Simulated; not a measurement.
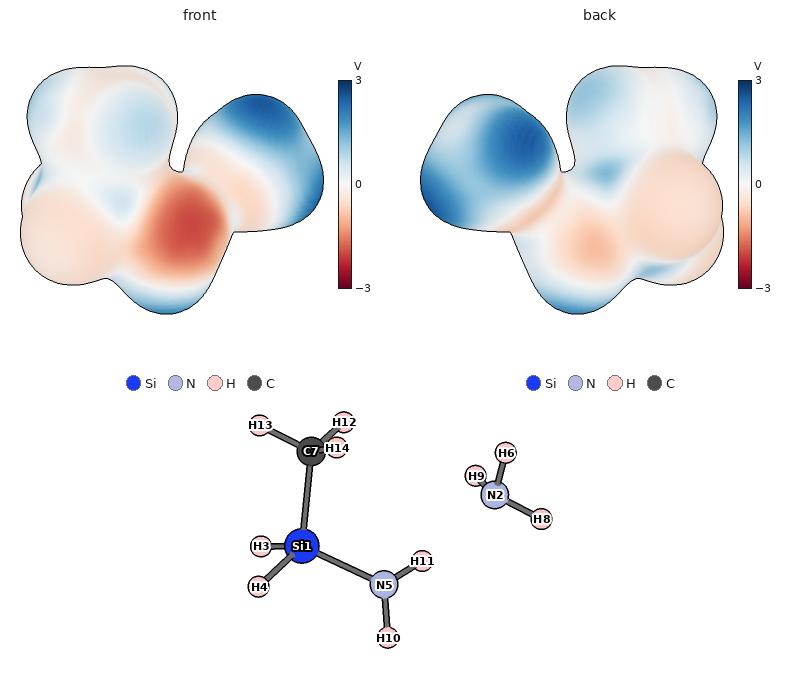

CH7NSi···NH3. The electrostatic potential painted on the density surface at 0.004 e/bohr³, seen from the front and from behind; the colour scale runs from red (negative) to blue (positive). The bare structure is drawn below in the same view.

The product side of a reaction path; geometry: PBE0-D4/def2-TZVP.

Theory: RKS PBE0-D4/def2-TZVPP.

Input

```
crystal:
  periodic: [false, false, false]
  atoms:
    - {symbol: Si, position_ang: [-1.046653, 1.149716, 0.491136]}
    - {symbol: N, position_ang: [1.333179, -2.196499, 0.041373]}
    - {symbol: H, position_ang: [-2.341816, 0.403422, 0.617936]}
    - {symbol: H, position_ang: [-1.292071, 2.507828, 1.055173]}
    - {symbol: N, position_ang: [0.282403, 0.469753, 1.334298]}
    - {symbol: H, position_ang: [1.798345, -1.905163, -0.809801]}
    - {symbol: C, position_ang: [-0.639431, 1.240135, -1.329883]}
    - {symbol: H, position_ang: [2.007170, -2.721750, 0.584770]}
    - {symbol: H, position_ang: [0.595964, -2.838501, -0.222865]}
    - {symbol: H, position_ang: [0.327344, 0.561042, 2.336316]}
    - {symbol: H, position_ang: [0.644003, -0.430197, 1.025868]}
    - {symbol: H, position_ang: [-0.449783, 0.239916, -1.729432]}
    - {symbol: H, position_ang: [-1.469771, 1.671202, -1.894834]}
    - {symbol: H, position_ang: [0.251019, 1.849097, -1.499955]}
basis:
  gaussian: {orbitals: def2-TZVPP}
hamiltonian: {xc: pbe0, dispersion: d4}
output: {orbitals: {seedname: orbitals}}
```

Launched as:

```sh
dft run in.yaml --threads 8 --pin off --events-out ev --progress --plain --max-ram 19148MiB
```

Q: Where is the surface potential most negative and most positive?

A: The most negative region (about −2.0 V) lies over N5, the most positive (about +2.5 V) over H6, H8 and H9. N5 is a likely acceptor of a hydrogen bond.

Timing: the PBE0-D4/def2-TZVPP run behind this (14 atoms in its input) took 1.7 s of wall time on 8 threads of Arm Neoverse V1. The host was shared, so the time is rough. The program was a development build.
